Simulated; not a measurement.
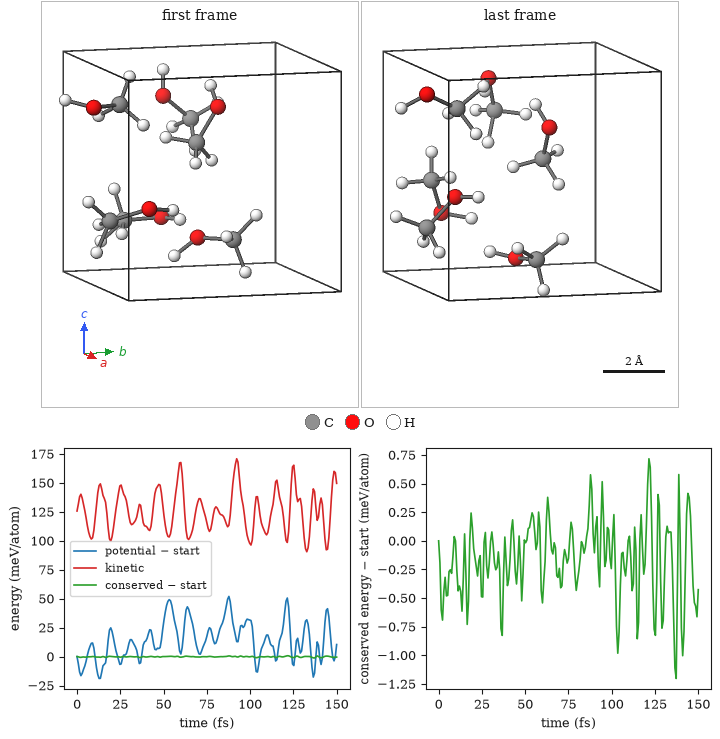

Molecular dynamics of a periodic cell with 6 CH3OH at 0.794 g/cm³, 150 fs long. It starts from the last geometry of an earlier run, with fresh velocities. Style: ball-and-stick. Shown: the simulation cell, slightly off an axis.

All numbers below come from an electronic-structure code, DFT PBE-D3(BJ), scalar-relativistic, plane waves, PAW. Set-up: plane-wave cutoff 420 eV; k-point mesh 1 × 1 × 1; Fermi-Dirac smearing 0.05 eV; low-accuracy preset; Nosé-Hoover thermostat (NVT); set temperature 1000 K; time step 0.75 fs; thermostat time 5.0 fs.

Is this trajectory numerically sound?

The conserved quantity stays between −1.2 and 0.72 meV per atom of its start. A straight-line fit has a slope that amounts to +0.031 meV per atom over 150 fs (under 0.1 % of the mean kinetic energy), and the ripple about it is 1.9 % of the kinetic energy's fluctuation. With a drift under 2 % and a ripple under 7 %, the integration is accurate. The thermostat's time constant is so short that it disturbs the motion. Over the second half the temperature averages 999 K (spread ±154 K). The potential energy in the second half lies on average 17.0 meV per atom above the first frame.

Limits of the set-up: the program's low-accuracy preset was used; the periodic images lie only 7.4 Å apart, so the values are limited by the cell's size.

The PBE-D3(BJ) dynamics run behind this (36 atoms in its input) took 7.7 min of wall time on one thread of Intel Xeon Platinum 8259CL (Skylake/Cascade Lake), with a peak memory of 0.47 GiB. Launch command: `dft run input.yaml --threads 1 --pin off --max-ram 3072MiB --backend cpu --events-out ev --progress --plain --runs-dir out`. The host was shared with other jobs. The program was a development build.
